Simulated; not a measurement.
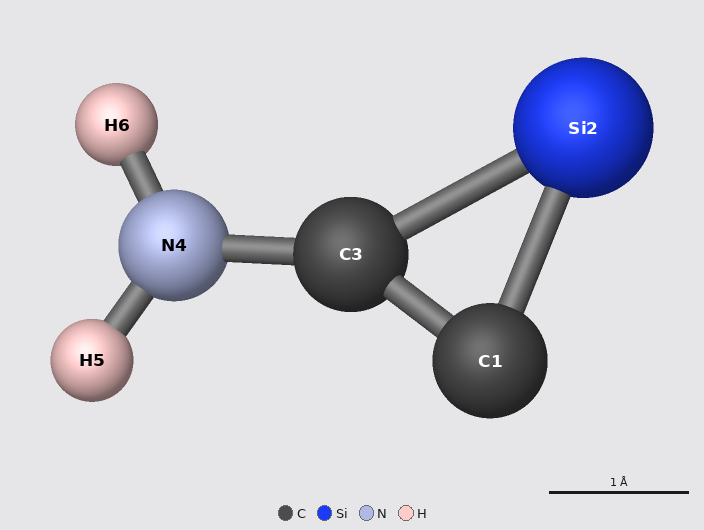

The view is orthographic, and the bar gives the scale. State: neutral, doublet. The geometry was computed by an optimisation with PBE-D4/def2-SVP. No frequency run is at hand to confirm it as a minimum.

Write Cartesian coordinates in Å in the frame of the picture: x to the right, y up, z towards the viewer, origin at the mean of the atomic positions.

```xyz
6
C2H2NSi
C    1.37  -0.83   0.57
Si   2.04   0.85   0.39
C    0.36  -0.06   0.12
N   -0.92   0.00  -0.26
H   -1.52  -0.83  -0.25
H   -1.34   0.88  -0.57
```

Timing: the calculation behind this (6 atoms in its input) needed 19 s on 2 threads of Arm Neoverse V1. The host was shared, so the time is rough. The program was a development build.
